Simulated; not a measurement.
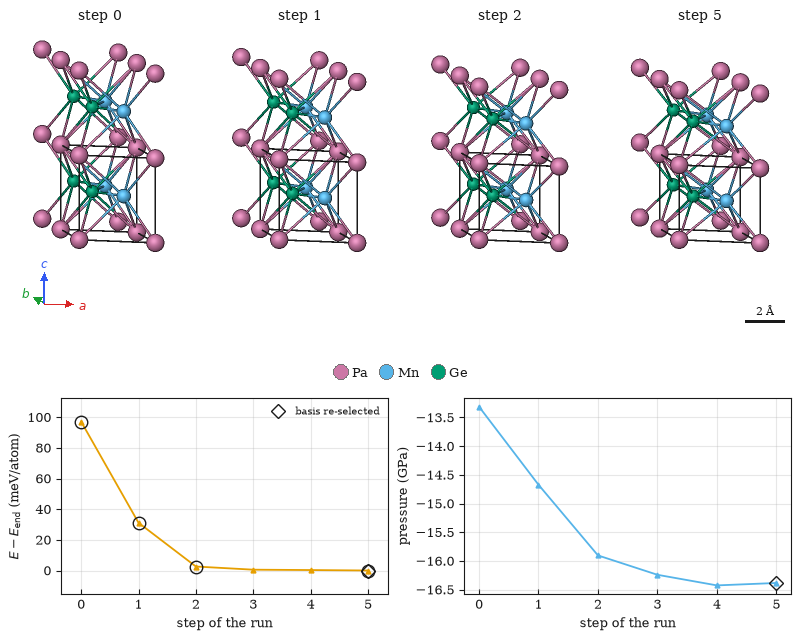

Frames of a relaxation of crystalline PaMnGe (built on the BaPtSb type) (coarse preliminary run), marked on the history of the run. A ball-and-stick model of the cell of the calculation, repeated 1 × 2 × 2 with one cell outlined, seen slightly off an axis.

These are results of an electronic-structure code, DFT PBEsol, scalar-relativistic, plane waves, PAW, not measurements.

The input:
```yaml
crystal:
  lattice:
    - [4.1722174632, 0.0, 0.0]
    - [-2.0861087316, 3.6132463133, 0.0]
    - [0.0, 0.0, 4.4932988072]
  atoms:
    - { symbol: Pa, position: [0.0, 0.0, 0.0], spin: -0.87 }
    - { symbol: Mn, position: [0.6666666667, 0.3333333333, 0.5], spin: 2.93 }
    - { symbol: Ge, position: [0.3333333333, 0.6666666667, 0.5] }
basis:
  ecutwfc: 420
  ecutrho_ratio: 4
kpoints:
  mp_grid: { grid: [6, 6, 4] }
hamiltonian:
  xc: pbesol
scf:
  occupations: { method: gaussian, width: 0.05 }
  lower_state_search: "off"
output:
  forces: true
  stress: true
  eigenvalues: true
  populations: true
magnetization:
  spin_polarized: true
relax:
  f_tol: 0.04
  max_steps: 40
  cell: { stress_tol: 0.4, fix: [volume] }
checkpoint:
  read: start.run
  write: ck
  compress: false
  write_wavefunctions: false
  write_every: 100000
```

Launched with:
```bash
dft run input.yaml --threads 4 --pin off --max-ram 4096MiB --backend cpu --events-out ev --progress --plain --runs-dir out
```

> Describe the path.

The atoms keep their places relative to the cell (all moves are under 0.005 Å). The drawn cell changes at constant volume: a = b 4.172 → 4.438 Å (+6.4 %), c 4.493 → 3.971 Å (−11.6 %). Some distances before and after: Mn2–Ge3 2.409 → 2.562 Å, Pa1–Mn2 3.294 → 3.242 Å, Pa1–Ge3 3.294 → 3.242 Å. The space group stays P-6m2 (No. 187). The energy falls by 97.1 meV per atom in 4 accepted moves (5 points after the start). All forces vanish by symmetry, so only the cell relaxes. Pressure: −13.31 GPa at the start and −16.38 GPa at the end. At 1 point the geometry stayed and the basis and grid were re-selected for the new cell (energy shift of 0.3 meV per atom at most each time). Cost: 21 s on 4 threads of Intel(R) Xeon(R) Platinum 8259CL CPU @ 2.50GHz (Skylake/Cascade Lake), on a shared host, peak memory 0.51 GiB. From step 0 to 1: energy −66.0 meV per atom. From step 1 to 2: energy −28.5 meV per atom. From step 2 to 5: energy −2.6 meV per atom.

```csv
step,"E − E(0), meV/atom","pressure, GPa",note
0,0.00,-13.31,
1,-65.99,-14.67,
2,-94.54,-15.90,
3,-96.60,-16.24,
4,-96.84,-16.43,
5,-97.14,-16.38,"same geometry, new basis"
```
